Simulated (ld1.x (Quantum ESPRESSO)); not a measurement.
```yaml
element: rhenium
generator: ld1.x (Quantum ESPRESSO) 7.5
type: norm-conserving Troullier–Martins (Kleinman–Bylander form)
functional: PW91
relativity: scalar-relativistic
frozen_core: [Kr] 4d10 4f14
valence_charge: 15
reference_configuration: 5s2 5p6 5d5 6s1.5 6p0.5
partial_waves: 5s (bound): rc 1.50 bohr; 5d (bound): rc 2.00 bohr; 5p (bound): rc 1.40 bohr
local_potential: the p channel
core_correction: none
```

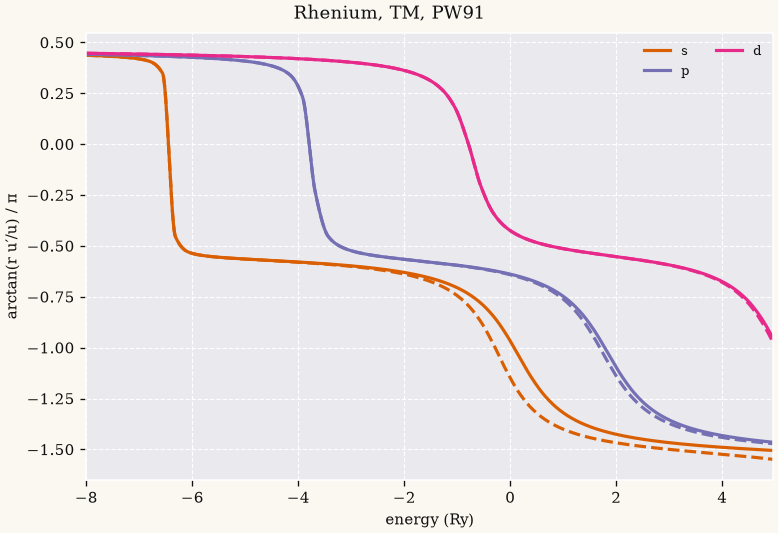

Unwrapped phase arctan(r u′/u) in units of π against energy, all-electron (solid) and pseudo (dashed); the pseudo phase is matched to the all-electron one at the reference energy. Here u = r R(r). A near-vertical step is a level narrower than the spacing of the points behind the curves.

**Over which energies does the pseudo-atom scatter like the all-electron atom (phases within 0.05 rad)?**

s: up to about -1.5 Ry; p: up to about 1.1 Ry; d: up to about 4.8 Ry.

**Is there a sign of a ghost state?**

The plot shows none: the two phases stay within 0.57 rad of each other in all channels drawn. The separate test gives: no ghost state below the valence levels in the s, d, p, f channels.

The potential isn't sound: the pseudo-atom misses its own reference levels by up to 1.03 eV.

The run behind this took 5 s on one thread (processor not recorded).
